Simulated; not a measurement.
Single-point calculation of Si₃C

Si₃C (4 atoms in the cell), computed with DFT PBE, scalar-relativistic, plane waves, PAW, spin-polarised.

The structure was made by swapping elements on the sites of another compound; it need not be a known phase. It belongs to a series of runs on one base structure; here: Cu3Au (L1_2) type (Pm-3m, No. 221). Figures and captions count atoms from 1; the log counts them from 0 in places.

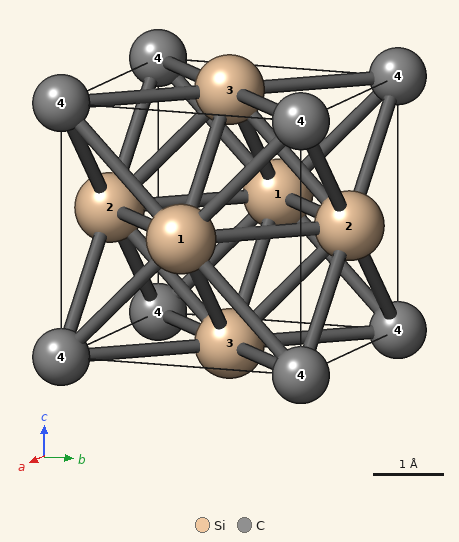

**Figure 1.** The structure as given in the input (ball-and-stick view of the cell of the calculation, seen slightly off an axis; atoms are numbered from 1 in the order of the input). Near neighbours in the crystal (not all of them lie inside the picture): Si has 4 C at 2.62 Å and 8 Si at 2.62 Å; C has 12 Si at 2.62 Å.

Input file:
```yaml
crystal:
  lattice:
    - [3.7098142482, 0.0, 0.0]
    - [0.0, 3.7098142482, 0.0]
    - [0.0, 0.0, 3.7098142482]
  atoms:
    - { symbol: Si, position: [0.0, 0.5, 0.5] }
    - { symbol: Si, position: [0.5, 0.0, 0.5] }
    - { symbol: Si, position: [0.5, 0.5, 0.0] }
    - { symbol: C, position: [0.0, 0.0, 0.0], spin: 1.0 }
basis:
  ecutwfc: 420
kpoints:
  mp_grid: { grid: [6, 6, 6] }
hamiltonian:
  xc: pbe
scf:
  occupations: { method: gaussian, width: 0.1 }
  lower_state_search: "off"
output:
  forces: true
  stress: true
  eigenvalues: true
  populations: true
magnetization:
  spin_polarized: true
```

Launch command:
```bash
dft run input.yaml --threads 1 --pin off --max-ram 2560MiB --backend cpu --events-out ev --progress --plain --runs-dir out
```

Output:
```
Engine: dft, x86_64-unknown-linux-gnu
Pseudopotentials: kind: paw
Pseudopotential: Si, paw, valence charge 4, recommended cutoff 420 eV (normal), Si.paw
Pseudopotential: C, paw, valence charge 4, recommended cutoff 420 eV (normal), C.paw
Functional definition: PBE
  parameter kappa = 0.804
  parameter beta = 0.06672455060314922
  exchange = pbe_x(kappa = kappa, mu = beta*pi^2/3)
  correlation = pbe_c(beta = beta)
Crystal: 4 atoms, lattice volume = 51.057 Å³
Basis set: ecut = 420 eV, 1021 PW (Γ), exchange–correlation on 50×50×50 points (8 copies of the dense FFT grid, shifted against one another)
Bands: 13, of which v1, the nominal top of the filled ones, is band 8 counted from 1 (7 counted from 0)
Symmetry: 48 space group operations
Space group: Pm-3m (ITA 221), of the structure as read, at distance tolerance 3.7e-5 Å
Magnetic group: BNS 221.92 (UNI 1594), of the structure as read, at distance tolerance 3.7e-5 Å
k-points: 20 of 216
Non-local potential: Si, projectors of the file, l = 0: 2, l = 1: 2, l = 2: 2
Non-local potential: C, projectors of the file, l = 0: 2, l = 1: 2, l = 2: 1
PAW form: soft (Blöchl's): semilocal exchange-correlation on the pseudo side does not see the compensation charge
PAW one-centre angular grid: Si, 110 points (default); XC on 64 Gauss nodes
PAW one-centre angular grid: C, 110 points (default); XC on 64 Gauss nodes
Initial density: superposition of atomic densities (chi_scale 0.1, normalization cell, long waves kept (reshape's long-wave potential 0.01 eV rms))
Starting moments: Σ|m| = 1 μB on 1 of 4 sites
Initial wavefunctions: pseudopotential atomic-orbital guess
Functional: x = pbe(κ = 0.804, μ = 0.2195149727645171), c = pbe(β = 0.06672455060314922)
iter 1 solved again at ethr=2.42e-3 eV; its pass at ethr=3.10e-3 eV (dr2=3.87e-1 eV) is discarded
SCF iter   1: F=—  HF=-2152.593701 eV  |F-HF|=—  |Δ(HF+E_count)|=         —  Δρ=2.16e-2 (↑1.81e-2 ↓2.16e-2)  dr2=3.87e-1  dr2_m=1.07e-1  M=0.287 μB ∫|m|=0.452 μB  β_m=0.30  ethr=2.42e-3  ⟨swp⟩=1.0  Hψ=4020  notcnv=0
preconditioner: auto → none  [metal: Δε(μ)=0.025 eV  Ē_g=8.668 eV  σ=0.100 eV  W_gap=0.14  n_scr=6 (ndim 8)  ℏωp=20.8 eV  f_vac=0.000  D(μ)=3.07/eV (n_scr^D=26)  sad-step TF]
SCF iter   2: F=—  HF=-2152.605876 eV  |F-HF|=—  |Δ(HF+E_count)|=   1.22e-2  Δρ=1.69e-2 (↑1.63e-2 ↓1.69e-2)  dr2=2.06e-1  dr2_m=8.59e-2  M=0.177 μB ∫|m|=0.365 μB  β_m=0.30  ethr=2.42e-3  ⟨swp⟩=1.0  Hψ=520  notcnv=0
SCF iter   3: F=—  HF=-2152.590833 eV  |F-HF|=—  |Δ(HF+E_count)|=   1.50e-2  Δρ=1.30e-2 (↑9.97e-3 ↓1.30e-2)  dr2=2.53e-2  dr2_m=5.88e-2  M=0.116 μB ∫|m|=0.306 μB  β_m=0.30  ethr=1.29e-3  ⟨swp⟩=2.8  Hψ=1000  notcnv=0  defer=2
SCF iter   4: F=—  HF=-2152.615067 eV  |F-HF|=—  |Δ(HF+E_count)|=   2.42e-2  Δρ=9.85e-3 (↑9.85e-3 ↓9.13e-3)  dr2=8.81e-4  dr2_m=4.19e-2  M=0.068 μB ∫|m|=0.254 μB  β_m=0.30  ethr=1.58e-4  ⟨swp⟩=1.6  Hψ=720  notcnv=0  defer=3
SCF iter   5: F=—  HF=-2152.634464 eV  |F-HF|=—  |Δ(HF+E_count)|=   1.94e-2  Δρ=7.71e-3 (↑7.71e-3 ↓7.64e-3)  dr2=7.71e-5  dr2_m=2.75e-2  M=0.044 μB ∫|m|=0.216 μB  β_m=0.30  ethr=5.51e-6  ⟨swp⟩=2.1  Hψ=854  notcnv=0  defer=3
SCF iter   6: F=—  HF=-2152.647094 eV  |F-HF|=—  |Δ(HF+E_count)|=   1.26e-2  Δρ=6.25e-3 (↑6.21e-3 ↓6.25e-3)  dr2=6.47e-6  dr2_m=1.82e-2  M=0.027 μB ∫|m|=0.183 μB  β_m=0.30  ethr=4.82e-7  ⟨swp⟩=2.2  Hψ=908  notcnv=0  defer=4
SCF iter   7: F=—  HF=-2152.655269 eV  |F-HF|=—  |Δ(HF+E_count)|=   8.18e-3  Δρ=5.07e-3 (↑5.07e-3 ↓5.04e-3)  dr2=1.43e-6  dr2_m=1.20e-2  M=0.015 μB ∫|m|=0.155 μB  β_m=0.30  ethr=4.04e-8  ⟨swp⟩=3.1  Hψ=1143  notcnv=0  defer=4
SCF iter   8: F=—  HF=-2152.660567 eV  |F-HF|=—  |Δ(HF+E_count)|=   5.30e-3  Δρ=4.11e-3 (↑4.09e-3 ↓4.11e-3)  dr2=8.43e-7  dr2_m=7.85e-3  M=0.008 μB ∫|m|=0.132 μB  β_m=0.30  ethr=8.93e-9  ⟨swp⟩=3.0  Hψ=1152  notcnv=0  defer=5
Mixer restart at iter 8: flushing history
spin-set hold released at iteration 8 (site moments contracting): the magnetisation degrees of freedom join the quasi-Newton model from the next iteration; the mixer history was flushed
SCF iter   9: F=—  HF=-2152.664016 eV  |F-HF|=—  |Δ(HF+E_count)|=   3.45e-3  Δρ=3.33e-3 (↑3.32e-3 ↓3.33e-3)  dr2=4.73e-7  dr2_m=5.16e-3  M=0.002 μB ∫|m|=0.112 μB  β_m=0.50  ethr=5.27e-9  ⟨swp⟩=3.1  Hψ=1160  notcnv=0  defer=4
SCF iter  10: F=—  HF=-2152.670319 eV  |F-HF|=—  |Δ(HF+E_count)|=   6.30e-3  Δρ=8.11e-4 (↑8.05e-4 ↓8.11e-4)  dr2=3.71e-8  dr2_m=3.06e-4  M=-0.008 μB ∫|m|=0.039 μB  β_m=0.82  ethr=2.95e-9  ⟨swp⟩=4.4  Hψ=1495  notcnv=0  defer=5
SCF iter  11: F=—  HF=-2152.670795 eV  |F-HF|=—  |Δ(HF+E_count)|=   4.76e-4  Δρ=1.32e-4 (↑1.32e-4 ↓1.18e-4)  dr2=6.40e-7  dr2_m=7.25e-6  M=-0.005 μB ∫|m|=0.008 μB  β_m=0.91  ethr=2.32e-10  ⟨swp⟩=4.2  Hψ=1528  notcnv=0  defer=7
SCF iter  12: F=—  HF=-2152.670826 eV  |F-HF|=—  |Δ(HF+E_count)|=   3.09e-5  Δρ=7.92e-5 (↑6.31e-5 ↓7.92e-5)  dr2=1.88e-5  dr2_m=8.42e-8  M=-0.000 μB ∫|m|=0.001 μB  β_m=0.91  ethr=2.32e-10  ⟨swp⟩=3.3  Hψ=1225  notcnv=0  defer=7
iter 13 did not close the SCF: its close was put off for a magnetic moment that had not settled (scf_convergence_deferred on its scf_iter line)
SCF iter  13: F=-2152.670823 eV  HF=-2152.670823 eV  |F-HF|=7.83e-8  |Δ(HF+E_count)|=   3.46e-6  Δρ=1.13e-5 (↑1.13e-5 ↓9.05e-6)  dr2=4.20e-8  dr2_m=4.34e-8  M=-0.000 μB ∫|m|=0.001 μB  β_m=0.96  ethr=2.32e-10  ⟨swp⟩=3.8  Hψ=2650  notcnv=0
iter 14 did not close the SCF: its close was put off for a magnetic moment that had not settled (scf_convergence_deferred on its scf_iter line)
SCF iter  14: F=-2152.670823 eV  HF=-2152.670823 eV  |F-HF|=5.43e-10  |Δ(HF+E_count)|=   1.80e-7  Δρ=1.64e-6 (↑1.64e-6 ↓1.37e-6)  dr2=2.37e-9  dr2_m=6.78e-10  M=-0.000 μB ∫|m|=0.000 μB  β_m=0.92  ethr=2.32e-10  ⟨swp⟩=2.0  Hψ=1830  notcnv=0
iter 15 did not close the SCF: its close was put off for a magnetic moment that had not settled (scf_convergence_deferred on its scf_iter line)
SCF iter  15: F=-2152.670823 eV  HF=-2152.670823 eV  |F-HF|=1.77e-10  |Δ(HF+E_count)|=   2.48e-9  Δρ=3.56e-7 (↑3.54e-7 ↓3.56e-7)  dr2=3.49e-10  dr2_m=3.07e-11  M=-0.000 μB ∫|m|=0.000 μB  β_m=0.83  ethr=1.48e-11  ⟨swp⟩=1.1  Hψ=1521  notcnv=0
SCF iter  16: F=-2152.670823 eV  HF=-2152.670823 eV  |F-HF|=4.09e-12  |Δ(HF+E_count)|=  1.82e-11  Δρ=6.18e-8 (↑4.68e-8 ↓6.18e-8)  dr2=4.87e-13  dr2_m=1.26e-12  M=-0.000 μB ∫|m|=0.000 μB  ethr=2.18e-12  ⟨swp⟩=1.0  Hψ=1506  notcnv=0
WARN: the starting moments were not kept: the SCF closed with an absolute magnetisation of 1.6e-6 μB, where they sum to 1 μB in size (1 site). That is at most 0.1 of that sum. Measured as dr2_m measures the in/out step, that magnetisation stands 2.6e-13 eV from none, at or under the dr2_threshold of 1.0e-7 eV: it is no larger than a step whose dr2_m would equal this threshold. The system may hold no moment; this SCF shows only that its start led to no more than that. To try another start: raise the starting moments (crystal.atoms[].spin, magnetization.per_species, magnetization.initial_magnetization, or on a non-collinear deck that types none of these the spinor_matrix: blocks that start its atoms; where the total moment is fixed, keep their sum and leave initial_magnetization as it is; typed ones take the place of any that the run laid by itself, positive ones on a crystal's lanthanoids without a Hubbard term where scf.initial_density.shell_occupations: [] is typed) or, if the notice of its spin-set hold's release reads "site moments contracting" or "site moments show no strong build", lengthen the hold (scf.mixing.spin_hold: { on: { confirm: 4 } }). Each may lead to a state that holds a moment. A second SCF, from the converged charge density, with the starting moments and any scf.initial_density.shell_occupations laid on it anew, would have followed, and was not run: the deck does not ask for one (magnetization.retry_lost_moments is false, the default). To let it run, set magnetization.retry_lost_moments: true and run the deck again, where that key's refused combinations let it; where memory then withholds it, that run's warning says so.
SCF 1 converged in 16 iterations: F = -2152.670823 eV  dr2 = 4.87e-13
  greatest PAW one-centre occupation: 0.732 electrons in one spin orbital (limit 2), on the C atom at site 3 (counted from 0), in its partial waves of l = 0
```

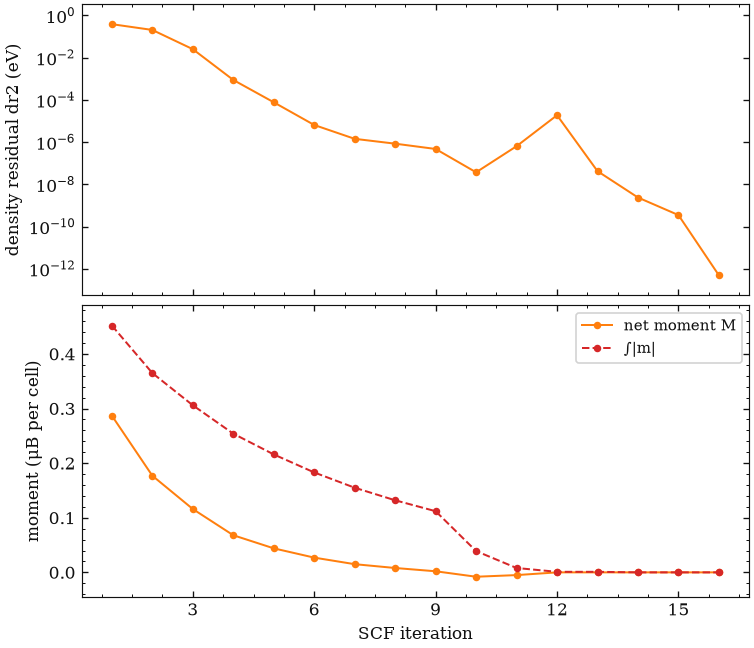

**Figure 2.** Convergence of the self-consistent field: density residual dr2 and magnetic moment against the SCF iteration. The residual falls unevenly and jumps up by a factor of two or more 2 times on the way down. The net moment goes from 0.3 to 0.0 μB per cell, and ∫|m| falls to zero.

```
SCF converged after 16 iterations
Magnetization: -0.0000 μB (8.0000 up, 8.0000 down)
Absolute magnetization: 0.0000 μB (∫|ρ↑−ρ↓|, with the PAW one-centre terms)
Spin contamination: 0.0000 ħ² per cell (⟨S²⟩ above its minimum at these occupations)
Per-site moments (μB) at R_I (Å): [(-4.665765472298675e-8, 1.0820843598859362), (-4.665765474997772e-8, 1.0820843598859362), (-4.665765470593454e-8, 1.0820843598859362), (-4.1084878920573663e-7, 1.0820843598859362)]
Free energy (F): -2152.670823 eV
Harris-Foulkes:  -2152.670823 eV  (|F-HF|=4.09e-12)
Internal energy: -2152.663151 eV  (E = F + TS)
E sigma→0 (E₀):  -2152.666987 eV
Entropy (-TS):   -0.007672 eV (-1.918 meV/atom)
Fermi energy:    10.592466 eV
--- Per-component energies (eV) ---
  E_band       = 72.690421
  E_kinetic    = 200.871412
  E_local      = -59.130603  (includes V_loc(G=0)·N_el)
  E_nonlocal   = 104.429966
  E_hartree    = 18.303460
  E_xc         = -214.090113
  E_vxc        = -200.295849  (∫ρ·V_xc dr)
  E_paw        = -1633.570690  (= ΣΔE_a)
  E_vpaw       = -9.791449  (= ΣTr[D̂ρ^β])
  E_aug_tail   = 0.000023  (compensation charges beyond the density's cutoff)
  E_ewald      = -569.476607
  E_smearing   = -0.007672  (= −TS)
  E_closure    = 0.000000  (closes the sum)
  Σ components = -2152.670823   (vs F -2152.670823, Δ=0.00e0)
--- Forces (eV/Å), atoms counted from 1 ---
  atom   1  Si     0.00000000     0.00000000    -0.00000000
  atom   2  Si     0.00000000    -0.00000000     0.00000000
  atom   3  Si    -0.00000000    -0.00000000     0.00000000
  atom   4  C     -0.00000000    -0.00000000     0.00000000
  max |Σ_I F_I| component: 3.94e-31 eV/Å
--- Stress (GPa, compression-positive) ---
       -1.992781      -0.000000       0.000000
        0.000000      -1.992781      -0.000000
        0.000000      -0.000000      -1.992781
  P = ⅓ Tr σ = -1.9928 GPa (-19.928 kbar)
--- Band table (eV; the first three rows and the last of 40) ---
  k-point 0 ↑: bands = ["-4.5918", "3.3439", "5.1178", "5.1178", "5.1178", "6.9231", "6.9231", "12.0314", "12.0314", "12.0314", "14.8744", "14.8744", "14.8744"]
  k-point 1 ↑: bands = ["-4.3113", "2.0280", "4.7201", "5.3824", "5.3824", "7.1940", "9.2341", "10.8848", "11.1753", "11.1753", "13.5173", "13.9991", "13.9991"]
  k-point 2 ↑: bands = ["-3.4763", "-0.1873", "5.1174", "6.1677", "6.1677", "7.9765", "9.2595", "9.2738", "9.2738", "11.4465", "12.6177", "14.1254", "14.1254"]
  k-point 19 ↓: bands = ["0.5797", "2.9237", "3.1929", "3.1929", "3.1929", "3.6682", "3.6682", "3.6682", "14.9932", "14.9932", "14.9932", "20.4023", "20.4023"]
--- Löwdin populations: 4 sites ---
  site symbol       q [e]    m [muB]
     0     Si      3.6839    -0.0000
     1     Si      3.6839    -0.0000
     2     Si      3.6839    -0.0000
     3      C      4.6054    -0.0000
  spilling = 0.021439 (of n_electrons = 16.000000)
```

File populations.tsv:
```
# site	symbol	l	j	q_up	q_dn
# orbitals = lowdin
# n_electrons = 16.000000
# spilling = 0.021439
0	Si	0_3S	-	0.709219	0.709219
0	Si	1_3P	-	1.132707	1.132707
1	Si	0_3S	-	0.709219	0.709219
1	Si	1_3P	-	1.132707	1.132707
2	Si	0_3S	-	0.709219	0.709219
2	Si	1_3P	-	1.132707	1.132707
3	C	0_2S	-	0.872949	0.872949
3	C	1_2P	-	1.429757	1.429757
```

Results in brief:

- outcome: converged
- space group (tolerance 0.01 Å): Pm-3m (221)
- electrons treated: 16
- free energy: −2152.6708 eV
- Fermi energy: 10.592 eV
- gap on the k-point mesh: none (metallic)
- net moment of the cell: 0.00 μB
- integrated absolute moment: 0.00 μB
- pressure: −1.99 GPa
- largest force (length of the vector): under 0.001 eV/Å
- hardware: 1 thread of Intel Xeon (Sapphire Rapids), 176 GiB of memory available, shared host
- wall time: 3.2 s
- peak memory: 0.33 GiB

Remarks:

The program warns: some starting moments were not kept.
